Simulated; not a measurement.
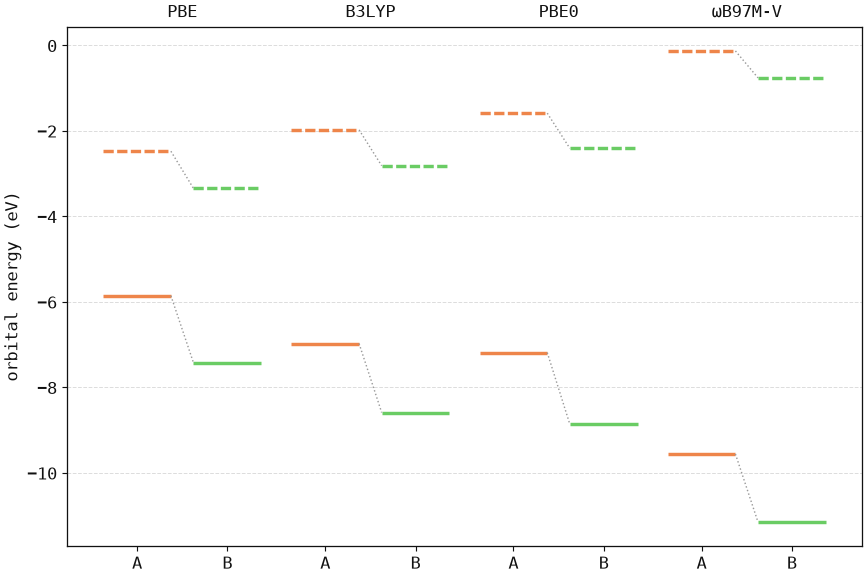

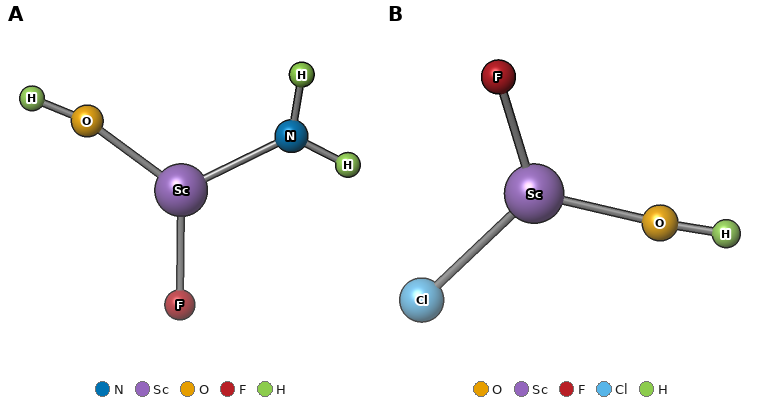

One change: A, ScNH₃OF (SMILES [NH2][Sc]([OH])[F]), becomes B, ScHOClF (SMILES [OH][Sc]([F])[Cl]). NH₂ on Sc is replaced by Cl. HOMO (solid) and LUMO (dashed) computed in def2-TZVPP at PBE0-D4/def2-TZVP geometries, both minima by their frequencies, gas phase.

What does the change do to HOMO and LUMO?

Answer. PBE: the HOMO falls by 1.57 eV, the LUMO falls by 0.87 eV, and the separation goes from 3.38 to 4.08 eV. B3LYP: the HOMO falls by 1.61 eV, the LUMO falls by 0.84 eV, and the separation goes from 5.00 to 5.77 eV. PBE0: the HOMO falls by 1.68 eV, the LUMO falls by 0.82 eV, and the separation goes from 5.60 to 6.45 eV. ωB97M-V: the HOMO falls by 1.59 eV, the LUMO falls by 0.63 eV, and the separation goes from 9.43 to 10.39 eV.

Do the functionals agree on the effect?

Answer. They agree on the direction for both levels; the HOMO shift lies between −1.68 and −1.57 eV and the LUMO shift between −0.87 and −0.63 eV, while the separations themselves differ by up to 6.3 eV between functionals.
